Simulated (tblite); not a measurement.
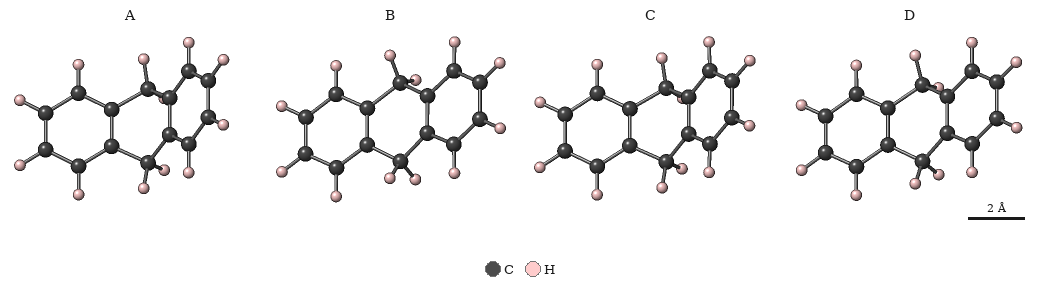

4 geometries from one relaxation of C$_{14}$H$_{12}$, in shuffled order. The picture is a ball-and-stick view, seen at a tilt.

Method: GFN2-xTB geometry optimisation, gas phase (tblite 0.8.0). 

Q: Order the frames from highest to lowest energy.

A: B, D, C, A. They are steps 0, 33, 46, 68, at +20.2 kJ/mol, +6.70 kJ/mol, +3.90 kJ/mol relative to the last. After 68 geometry steps the energy has fallen by 20.2 kJ/mol. The largest moves after the best rigid fit, 0.94 Å, are those of H atoms. By element the largest moves are H 0.94 Å, C 0.52 Å. Among the contacts that change: C–C 1.419 → 1.385 Å, C–C 1.521 → 1.503 Å, C–H 1.097 → 1.081 Å, C–C 1.392 → 1.384 Å. Among the angles between lasting bonds that change: C–C–C 115.0° → 109.7°, C–C–C 121.6° → 117.8°, C–C–C 118.8° → 122.5°. Groups turn about C–C by about 25°, C–C by about 25°, C–C by about 25°. The run took 0.86 s on 1 thread of Arm Neoverse V1 (shared host).
